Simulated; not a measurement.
# Molecular dynamics of BHF₂ (part 1 of 4)

BHF₂, computed with RKS PBE0/def2-mTZVP.

It belongs to a series of runs on one base structure; here: dynamics from the highest image of the converged band.

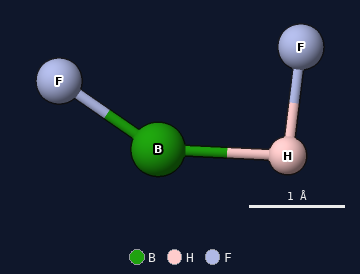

*The starting structure (ball-and-stick view, seen on its broad side).*

## Input file
```yaml
crystal:
  periodic: [false, false, false]
  atoms:
    - { symbol: B, position_ang: [-0.324698, 0.0, 0.336348] }
    - { symbol: H, position_ang: [0.856995, 5.0e-06, 1.023294] }
    - { symbol: F, position_ang: [1.510163, -4.0e-06, 0.071052] }
    - { symbol: F, position_ang: [-0.91876, 0.0, -0.781893] }
basis:
  gaussian: { orbitals: def2-mTZVP }
hamiltonian:
  xc: pbe0
md:
  timestep: 0.5
  n_steps: 200
  ensemble: nve
  temperature: 100.0
  initial_velocities: maxwell_boltzmann
  seed: 7325
```

Machine: 1 thread of Intel Xeon (Sapphire Rapids), 32 GiB of memory available, shared host.

Run as:
```bash
dft run input.yaml --threads 1 --pin off --max-ram 2048MiB --backend cpu --events-out ev --progress --plain --runs-dir out
```

## The program's output
```
Engine: dft, x86_64-unknown-linux-gnu
Functional definition: PBE0
  parameter a = 0.25
  parameter kappa = 0.804
  parameter beta = 0.06672455060314922
  exchange = (1 - a)*pbe_x(kappa = kappa, mu = beta*pi^2/3) + a*exact_x
  correlation = pbe_c(beta = beta)
504 factors; their error is unknown
mean field evaluation 1: about -6118.6318 eV, gradient 4.0e1 eV
mean field evaluation 2: about -6110.3142 eV, gradient 8.4e1 eV
mean field evaluation 4: about -6120.9294 eV, gradient 3.8e0 eV
mean field evaluation 8: about -6120.9717 eV, gradient 1.7e-2 eV
mean field -6120.97165270 eV, -224.9415592931 hartree, gradient 1.5e-5 eV, S^2 0.000000; 0 other end points of the search recorded, 0 dependent functions left out
the calculation of the forces begins
reference -6120.97167556 eV, -224.9415601332 hartree; 12, 12 occupied and 48, 48 virtual orbitals, 504 factors
md step     0: t =     0.00 fs  T =   100.0 K  F+E_penalty+E_count = -6120.97165270 eV  E_kin = 0.025852 eV  conserved = -6120.94580070 eV  (25 SCF iters)
these checks for a lower state are left out or cut short: starts, cluster_reference, orbital_swaps, neighbouring_geometries, increment
504 factors; their error is unknown
mean field evaluation 16: about -6120.9491 eV, gradient 3.5e-1 eV
mean field -6120.97145076 eV, -224.9415518721 hartree, gradient 1.4e-5 eV, S^2 0.000000; 0 other end points of the search recorded, 0 dependent functions left out
the calculation of the forces begins
reference -6120.97147363 eV, -224.9415527125 hartree; 12, 12 occupied and 48, 48 virtual orbitals, 504 factors
md step     1: t =     0.50 fs  T =    99.2 K  F+E_penalty+E_count = -6120.97145076 eV  E_kin = 0.025653 eV  conserved = -6120.94579791 eV  (28 SCF iters)
[... from here on the SCF iterations and repeated set-up lines of each step are left out, up to the last step ...]
md step     2: t =     1.00 fs  T =    97.5 K  F+E_penalty+E_count = -6120.97099820 eV  E_kin = 0.025207 eV  conserved = -6120.94579157 eV  (28 SCF iters)
md step     3: t =     1.50 fs  T =    95.2 K  F+E_penalty+E_count = -6120.97039417 eV  E_kin = 0.024612 eV  conserved = -6120.94578231 eV  (28 SCF iters)
md step     4: t =     2.00 fs  T =    92.9 K  F+E_penalty+E_count = -6120.96978390 eV  E_kin = 0.024013 eV  conserved = -6120.94577115 eV  (28 SCF iters)
md step     5: t =     2.50 fs  T =    91.2 K  F+E_penalty+E_count = -6120.96934309 eV  E_kin = 0.023584 eV  conserved = -6120.94575917 eV  (28 SCF iters)
md step     6: t =     3.00 fs  T =    91.0 K  F+E_penalty+E_count = -6120.96926045 eV  E_kin = 0.023513 eV  conserved = -6120.94574738 eV  (28 SCF iters)
md step     7: t =     3.50 fs  T =    92.8 K  F+E_penalty+E_count = -6120.96972213 eV  E_kin = 0.023986 eV  conserved = -6120.94573639 eV  (28 SCF iters)
md step     8: t =     4.00 fs  T =    97.4 K  F+E_penalty+E_count = -6120.97090198 eV  E_kin = 0.025176 eV  conserved = -6120.94572621 eV  (28 SCF iters)
md step     9: t =     4.50 fs  T =   105.4 K  F+E_penalty+E_count = -6120.97296129 eV  E_kin = 0.027245 eV  conserved = -6120.94571609 eV  (27 SCF iters)
md step    10: t =     5.00 fs  T =   117.4 K  F+E_penalty+E_count = -6120.97606076 eV  E_kin = 0.030356 eV  conserved = -6120.94570444 eV  (28 SCF iters)
md step    11: t =     5.50 fs  T =   134.2 K  F+E_penalty+E_count = -6120.98038547 eV  E_kin = 0.034697 eV  conserved = -6120.94568884 eV  (28 SCF iters)
md step    12: t =     6.00 fs  T =   156.7 K  F+E_penalty+E_count = -6120.98618308 eV  E_kin = 0.040517 eV  conserved = -6120.94566616 eV  (28 SCF iters)
md step    13: t =     6.50 fs  T =   186.4 K  F+E_penalty+E_count = -6120.99381349 eV  E_kin = 0.048181 eV  conserved = -6120.94563268 eV  (28 SCF iters)
md step    14: t =     7.00 fs  T =   225.2 K  F+E_penalty+E_count = -6121.00380803 eV  E_kin = 0.058224 eV  conserved = -6120.94558430 eV  (28 SCF iters)
md step    15: t =     7.50 fs  T =   276.3 K  F+E_penalty+E_count = -6121.01693609 eV  E_kin = 0.071419 eV  conserved = -6120.94551663 eV  (28 SCF iters)
md step    16: t =     8.00 fs  T =   343.7 K  F+E_penalty+E_count = -6121.03427679 eV  E_kin = 0.088852 eV  conserved = -6120.94542527 eV  (29 SCF iters)
md step    17: t =     8.50 fs  T =   433.2 K  F+E_penalty+E_count = -6121.05729305 eV  E_kin = 0.111987 eV  conserved = -6120.94530617 eV  (25 SCF iters)
md step    18: t =     9.00 fs  T =   552.2 K  F+E_penalty+E_count = -6121.08790300 eV  E_kin = 0.142747 eV  conserved = -6120.94515618 eV  (29 SCF iters)
md step    19: t =     9.50 fs  T =   710.1 K  F+E_penalty+E_count = -6121.12854010 eV  E_kin = 0.183566 eV  conserved = -6120.94497438 eV  (30 SCF iters)
md step    20: t =    10.00 fs  T =   918.4 K  F+E_penalty+E_count = -6121.18218507 eV  E_kin = 0.237421 eV  conserved = -6120.94476367 eV  (30 SCF iters)
md step    21: t =    10.50 fs  T =  1190.7 K  F+E_penalty+E_count = -6121.25234494 eV  E_kin = 0.307812 eV  conserved = -6120.94453298 eV  (30 SCF iters)
md step    22: t =    11.00 fs  T =  1542.0 K  F+E_penalty+E_count = -6121.34294650 eV  E_kin = 0.398647 eV  conserved = -6120.94429952 eV  (29 SCF iters)
md step    23: t =    11.50 fs  T =  1988.3 K  F+E_penalty+E_count = -6121.45810968 eV  E_kin = 0.514020 eV  conserved = -6120.94409010 eV  (29 SCF iters)
md step    24: t =    12.00 fs  T =  2544.6 K  F+E_penalty+E_count = -6121.60177818 eV  E_kin = 0.657838 eV  conserved = -6120.94394011 eV  (29 SCF iters)
md step    25: t =    12.50 fs  T =  3223.4 K  F+E_penalty+E_count = -6121.77721382 eV  E_kin = 0.833322 eV  conserved = -6120.94389138 eV  (29 SCF iters)
md step    26: t =    13.00 fs  T =  4032.2 K  F+E_penalty+E_count = -6121.98638236 eV  E_kin = 1.042392 eV  conserved = -6120.94398997 eV  (29 SCF iters)
md step    27: t =    13.50 fs  T =  4970.5 K  F+E_penalty+E_count = -6122.22926156 eV  E_kin = 1.284975 eV  conserved = -6120.94428689 eV  (29 SCF iters)
md step    28: t =    14.00 fs  T =  6027.6 K  F+E_penalty+E_count = -6122.50308618 eV  E_kin = 1.558246 eV  conserved = -6120.94484042 eV  (29 SCF iters)
md step    29: t =    14.50 fs  T =  7178.6 K  F+E_penalty+E_count = -6122.80152850 eV  E_kin = 1.855815 eV  conserved = -6120.94571308 eV  (29 SCF iters)
md step    30: t =    15.00 fs  T =  8382.4 K  F+E_penalty+E_count = -6123.11395406 eV  E_kin = 2.167028 eV  conserved = -6120.94692571 eV  (28 SCF iters)
md step    31: t =    15.50 fs  T =  9581.2 K  F+E_penalty+E_count = -6123.42532676 eV  E_kin = 2.476935 eV  conserved = -6120.94839152 eV  (28 SCF iters)
md step    32: t =    16.00 fs  T = 10705.9 K  F+E_penalty+E_count = -6123.71757505 eV  E_kin = 2.767701 eV  conserved = -6120.94987427 eV  (29 SCF iters)
md step    33: t =    16.50 fs  T = 11688.2 K  F+E_penalty+E_count = -6123.97270892 eV  E_kin = 3.021624 eV  conserved = -6120.95108511 eV  (28 SCF iters)
md step    34: t =    17.00 fs  T = 12473.6 K  F+E_penalty+E_count = -6124.17650724 eV  E_kin = 3.224688 eV  conserved = -6120.95181952 eV  (28 SCF iters)
md step    35: t =    17.50 fs  T = 13031.9 K  F+E_penalty+E_count = -6124.32104126 eV  E_kin = 3.369007 eV  conserved = -6120.95203433 eV  (24 SCF iters)
md step    36: t =    18.00 fs  T = 13357.8 K  F+E_penalty+E_count = -6124.40509340 eV  E_kin = 3.453267 eV  conserved = -6120.95182638 eV  (27 SCF iters)
md step    37: t =    18.50 fs  T = 13466.7 K  F+E_penalty+E_count = -6124.43277069 eV  E_kin = 3.481405 eV  conserved = -6120.95136580 eV  (27 SCF iters)
md step    38: t =    19.00 fs  T = 13385.3 K  F+E_penalty+E_count = -6124.41120748 eV  E_kin = 3.460378 eV  conserved = -6120.95082946 eV  (27 SCF iters)
md step    39: t =    19.50 fs  T = 13143.7 K  F+E_penalty+E_count = -6124.34825282 eV  E_kin = 3.397902 eV  conserved = -6120.95035086 eV  (27 SCF iters)
md step    40: t =    20.00 fs  T = 12767.9 K  F+E_penalty+E_count = -6124.25076495 eV  E_kin = 3.300755 eV  conserved = -6120.95000958 eV  (27 SCF iters)
md step    41: t =    20.50 fs  T = 12276.9 K  F+E_penalty+E_count = -6124.12365690 eV  E_kin = 3.173813 eV  conserved = -6120.94984347 eV  (27 SCF iters)
md step    42: t =    21.00 fs  T = 11680.9 K  F+E_penalty+E_count = -6123.96959103 eV  E_kin = 3.019758 eV  conserved = -6120.94983324 eV  (27 SCF iters)
md step    43: t =    21.50 fs  T = 10983.7 K  F+E_penalty+E_count = -6123.78942005 eV  E_kin = 2.839515 eV  conserved = -6120.94990492 eV  (27 SCF iters)
md step    44: t =    22.00 fs  T = 10186.3 K  F+E_penalty+E_count = -6123.58332213 eV  E_kin = 2.633362 eV  conserved = -6120.94996037 eV  (27 SCF iters)
md step    45: t =    22.50 fs  T =  9293.3 K  F+E_penalty+E_count = -6123.35236543 eV  E_kin = 2.402506 eV  conserved = -6120.94985917 eV  (27 SCF iters)
md step    46: t =    23.00 fs  T =  8321.0 K  F+E_penalty+E_count = -6123.10057581 eV  E_kin = 2.151140 eV  conserved = -6120.94943547 eV  (26 SCF iters)
md step    47: t =    23.50 fs  T =  7305.5 K  F+E_penalty+E_count = -6122.83719425 eV  E_kin = 1.888620 eV  conserved = -6120.94857383 eV  (26 SCF iters)
md step    48: t =    24.00 fs  T =  6308.8 K  F+E_penalty+E_count = -6122.57819985 eV  E_kin = 1.630944 eV  conserved = -6120.94725597 eV  (26 SCF iters)
md step    49: t =    24.50 fs  T =  5418.0 K  F+E_penalty+E_count = -6122.34629104 eV  E_kin = 1.400669 eV  conserved = -6120.94562241 eV  (26 SCF iters)
md step    50: t =    25.00 fs  T =  4736.4 K  F+E_penalty+E_count = -6122.16846928 eV  E_kin = 1.224461 eV  conserved = -6120.94400801 eV  (26 SCF iters)
md step    51: t =    25.50 fs  T =  4363.3 K  F+E_penalty+E_count = -6122.07086926 eV  E_kin = 1.127995 eV  conserved = -6120.94287405 eV  (26 SCF iters)
md step    52: t =    26.00 fs  T =  4368.1 K  F+E_penalty+E_count = -6122.07188456 eV  E_kin = 1.129231 eV  conserved = -6120.94265308 eV  (26 SCF iters)
md step    53: t =    26.50 fs  T =  4766.6 K  F+E_penalty+E_count = -6122.17585948 eV  E_kin = 1.232270 eV  conserved = -6120.94358930 eV  (26 SCF iters)
md step    54: t =    27.00 fs  T =  5508.1 K  F+E_penalty+E_count = -6122.36963558 eV  E_kin = 1.423943 eV  conserved = -6120.94569278 eV  (23 SCF iters)
md step    55: t =    27.50 fs  T =  6474.9 K  F+E_penalty+E_count = -6122.62271399 eV  E_kin = 1.673879 eV  conserved = -6120.94883546 eV  (27 SCF iters)
md step    56: t =    28.00 fs  T =  7492.6 K  F+E_penalty+E_count = -6122.88986544 eV  E_kin = 1.936980 eV  conserved = -6120.95288530 eV  (28 SCF iters)
md step    57: t =    28.50 fs  T =  8344.4 K  F+E_penalty+E_count = -6123.11476739 eV  E_kin = 2.157195 eV  conserved = -6120.95757211 eV  (28 SCF iters)
md step    58: t =    29.00 fs  T =  8802.6 K  F+E_penalty+E_count = -6123.23730366 eV  E_kin = 2.275636 eV  conserved = -6120.96166734 eV  (28 SCF iters)
md step    59: t =    29.50 fs  T =  8722.7 K  F+E_penalty+E_count = -6123.21647054 eV  E_kin = 2.254992 eV  conserved = -6120.96147903 eV  (28 SCF iters)
md step    60: t =    30.00 fs  T =  8256.3 K  F+E_penalty+E_count = -6123.08599753 eV  E_kin = 2.134423 eV  conserved = -6120.95157418 eV  (26 SCF iters)
md step    61: t =    30.50 fs  T =  8057.5 K  F+E_penalty+E_count = -6123.01785540 eV  E_kin = 2.083016 eV  conserved = -6120.93483895 eV  (27 SCF iters)
md step    62: t =    31.00 fs  T =  8980.1 K  F+E_penalty+E_count = -6123.25301380 eV  E_kin = 2.321529 eV  conserved = -6120.93148482 eV  (26 SCF iters)
md step    63: t =    31.50 fs  T = 11133.4 K  F+E_penalty+E_count = -6123.82918279 eV  E_kin = 2.878196 eV  conserved = -6120.95098704 eV  (27 SCF iters)
md step    64: t =    32.00 fs  T = 13549.1 K  F+E_penalty+E_count = -6124.47375735 eV  E_kin = 3.502706 eV  conserved = -6120.97105140 eV  (27 SCF iters)
md step    65: t =    32.50 fs  T = 15130.0 K  F+E_penalty+E_count = -6124.88670671 eV  E_kin = 3.911407 eV  conserved = -6120.97529994 eV  (26 SCF iters)
md step    66: t =    33.00 fs  T = 15483.9 K  F+E_penalty+E_count = -6124.97151797 eV  E_kin = 4.002891 eV  conserved = -6120.96862704 eV  (27 SCF iters)
md step    67: t =    33.50 fs  T = 14829.5 K  F+E_penalty+E_count = -6124.79346135 eV  E_kin = 3.833721 eV  conserved = -6120.95974060 eV  (27 SCF iters)
md step    68: t =    34.00 fs  T = 13578.9 K  F+E_penalty+E_count = -6124.46312832 eV  E_kin = 3.510412 eV  conserved = -6120.95271643 eV  (27 SCF iters)
md step    69: t =    34.50 fs  T = 12088.8 K  F+E_penalty+E_count = -6124.07342503 eV  E_kin = 3.125191 eV  conserved = -6120.94823435 eV  (27 SCF iters)
md step    70: t =    35.00 fs  T = 10595.7 K  F+E_penalty+E_count = -6123.68499074 eV  E_kin = 2.739206 eV  conserved = -6120.94578481 eV  (27 SCF iters)
md step    71: t =    35.50 fs  T =  9230.2 K  F+E_penalty+E_count = -6123.33089796 eV  E_kin = 2.386195 eV  conserved = -6120.94470311 eV  (26 SCF iters)
md step    72: t =    36.00 fs  T =  8048.3 K  F+E_penalty+E_count = -6123.02509081 eV  E_kin = 2.080642 eV  conserved = -6120.94444877 eV  (23 SCF iters)
md step    73: t =    36.50 fs  T =  7059.9 K  F+E_penalty+E_count = -6122.76975541 eV  E_kin = 1.825128 eV  conserved = -6120.94462762 eV  (24 SCF iters)
md step    74: t =    37.00 fs  T =  6250.6 K  F+E_penalty+E_count = -6122.56087931 eV  E_kin = 1.615912 eV  conserved = -6120.94496777 eV  (24 SCF iters)
md step    75: t =    37.50 fs  T =  5596.7 K  F+E_penalty+E_count = -6122.39216262 eV  E_kin = 1.446864 eV  conserved = -6120.94529868 eV  (24 SCF iters)
md step    76: t =    38.00 fs  T =  5075.0 K  F+E_penalty+E_count = -6122.25752201 eV  E_kin = 1.311993 eV  conserved = -6120.94552885 eV  (24 SCF iters)
md step    77: t =    38.50 fs  T =  4668.2 K  F+E_penalty+E_count = -6122.15245690 eV  E_kin = 1.206830 eV  conserved = -6120.94562641 eV  (24 SCF iters)
md step    78: t =    39.00 fs  T =  4367.0 K  F+E_penalty+E_count = -6122.07455506 eV  E_kin = 1.128958 eV  conserved = -6120.94559683 eV  (25 SCF iters)
md step    79: t =    39.50 fs  T =  4169.8 K  F+E_penalty+E_count = -6122.02344081 eV  E_kin = 1.077977 eV  conserved = -6120.94546427 eV  (25 SCF iters)
md step    80: t =    40.00 fs  T =  4081.6 K  F+E_penalty+E_count = -6122.00043193 eV  E_kin = 1.055173 eV  conserved = -6120.94525914 eV  (25 SCF iters)
md step    81: t =    40.50 fs  T =  4112.2 K  F+E_penalty+E_count = -6122.00808970 eV  E_kin = 1.063077 eV  conserved = -6120.94501234 eV  (25 SCF iters)
md step    82: t =    41.00 fs  T =  4274.3 K  F+E_penalty+E_count = -6122.04975356 eV  E_kin = 1.104999 eV  conserved = -6120.94475441 eV  (25 SCF iters)
md step    83: t =    41.50 fs  T =  4582.1 K  F+E_penalty+E_count = -6122.12908059 eV  E_kin = 1.184563 eV  conserved = -6120.94451780 eV  (24 SCF iters)
md step    84: t =    42.00 fs  T =  5048.8 K  F+E_penalty+E_count = -6122.24955762 eV  E_kin = 1.305214 eV  conserved = -6120.94434377 eV  (26 SCF iters)
md step    85: t =    42.50 fs  T =  5684.7 K  F+E_penalty+E_count = -6122.41389242 eV  E_kin = 1.469598 eV  conserved = -6120.94429427 eV  (26 SCF iters)
md step    86: t =    43.00 fs  T =  6493.3 K  F+E_penalty+E_count = -6122.62311192 eV  E_kin = 1.678636 eV  conserved = -6120.94447563 eV  (26 SCF iters)
md step    87: t =    43.50 fs  T =  7465.5 K  F+E_penalty+E_count = -6122.87504963 eV  E_kin = 1.929973 eV  conserved = -6120.94507672 eV  (26 SCF iters)
md step    88: t =    44.00 fs  T =  8569.0 K  F+E_penalty+E_count = -6123.16169288 eV  E_kin = 2.215257 eV  conserved = -6120.94643540 eV  (26 SCF iters)
md step    89: t =    44.50 fs  T =  9729.9 K  F+E_penalty+E_count = -6123.46452337 eV  E_kin = 2.515382 eV  conserved = -6120.94914116 eV  (27 SCF iters)
md step    90: t =    45.00 fs  T = 10802.1 K  F+E_penalty+E_count = -6123.74667952 eV  E_kin = 2.792570 eV  conserved = -6120.95410915 eV  (27 SCF iters)
md step    91: t =    45.50 fs  T = 11524.9 K  F+E_penalty+E_count = -6123.94171888 eV  E_kin = 2.979423 eV  conserved = -6120.96229625 eV  (23 SCF iters)
md step    92: t =    46.00 fs  T = 11495.9 K  F+E_penalty+E_count = -6123.94501929 eV  E_kin = 2.971913 eV  conserved = -6120.97310648 eV  (27 SCF iters)
md step    93: t =    46.50 fs  T = 10263.6 K  F+E_penalty+E_count = -6123.63358976 eV  E_kin = 2.653350 eV  conserved = -6120.98024005 eV  (27 SCF iters)
md step    94: t =    47.00 fs  T =  7746.7 K  F+E_penalty+E_count = -6122.97122854 eV  E_kin = 2.002670 eV  conserved = -6120.96855822 eV  (27 SCF iters)
md step    95: t =    47.50 fs  T =  4946.5 K  F+E_penalty+E_count = -6122.21161159 eV  E_kin = 1.278777 eV  conserved = -6120.93283496 eV  (27 SCF iters)
md step    96: t =    48.00 fs  T =  3814.4 K  F+E_penalty+E_count = -6121.90032764 eV  E_kin = 0.986108 eV  conserved = -6120.91421988 eV  (26 SCF iters)
md step    97: t =    48.50 fs  T =  5228.9 K  F+E_penalty+E_count = -6122.29509380 eV  E_kin = 1.351786 eV  conserved = -6120.94330801 eV  (27 SCF iters)
md step    98: t =    49.00 fs  T =  7794.4 K  F+E_penalty+E_count = -6122.99029288 eV  E_kin = 2.015013 eV  conserved = -6120.97527973 eV  (27 SCF iters)
md step    99: t =    49.50 fs  T =  9664.7 K  F+E_penalty+E_count = -6123.47874825 eV  E_kin = 2.498511 eV  conserved = -6120.98023700 eV  (28 SCF iters)
md step   100: t =    50.00 fs  T = 10201.0 K  F+E_penalty+E_count = -6123.60704179 eV  E_kin = 2.637159 eV  conserved = -6120.96988315 eV  (28 SCF iters)
md step   101: t =    50.50 fs  T =  9720.8 K  F+E_penalty+E_count = -6123.47099679 eV  E_kin = 2.513028 eV  conserved = -6120.95796893 eV  (28 SCF iters)
md step   102: t =    51.00 fs  T =  8781.9 K  F+E_penalty+E_count = -6123.21964181 eV  E_kin = 2.270304 eV  conserved = -6120.94933818 eV  (27 SCF iters)
md step   103: t =    51.50 fs  T =  7834.6 K  F+E_penalty+E_count = -6122.96980565 eV  E_kin = 2.025397 eV  conserved = -6120.94440869 eV  (27 SCF iters)
md step   104: t =    52.00 fs  T =  7147.6 K  F+E_penalty+E_count = -6122.79027802 eV  E_kin = 1.847790 eV  conserved = -6120.94248833 eV  (26 SCF iters)
md step   105: t =    52.50 fs  T =  6826.9 K  F+E_penalty+E_count = -6122.70763838 eV  E_kin = 1.764902 eV  conserved = -6120.94273681 eV  (26 SCF iters)
md step   106: t =    53.00 fs  T =  6856.9 K  F+E_penalty+E_count = -6122.71693960 eV  E_kin = 1.772645 eV  conserved = -6120.94429423 eV  (26 SCF iters)
md step   107: t =    53.50 fs  T =  7145.9 K  F+E_penalty+E_count = -6122.79372219 eV  E_kin = 1.847365 eV  conserved = -6120.94635717 eV  (26 SCF iters)
md step   108: t =    54.00 fs  T =  7571.4 K  F+E_penalty+E_count = -6122.90566457 eV  E_kin = 1.957360 eV  conserved = -6120.94830468 eV  (26 SCF iters)
md step   109: t =    54.50 fs  T =  8015.2 K  F+E_penalty+E_count = -6123.02185825 eV  E_kin = 2.072081 eV  conserved = -6120.94977680 eV  (23 SCF iters)
md step   110: t =    55.00 fs  T =  8385.5 K  F+E_penalty+E_count = -6123.11846164 eV  E_kin = 2.167818 eV  conserved = -6120.95064330 eV  (24 SCF iters)
md step   111: t =    55.50 fs  T =  8626.4 K  F+E_penalty+E_count = -6123.18101054 eV  E_kin = 2.230102 eV  conserved = -6120.95090872 eV  (24 SCF iters)
md step   112: t =    56.00 fs  T =  8718.9 K  F+E_penalty+E_count = -6123.20463406 eV  E_kin = 2.254005 eV  conserved = -6120.95062929 eV  (24 SCF iters)
```

The PBE0/def2-mTZVP dynamics run behind this (4 atoms in its input) took 2.4 min (wall time) on one thread of Intel Xeon Platinum 8488C (Sapphire Rapids). The machine was shared with other jobs. The program was a development build.
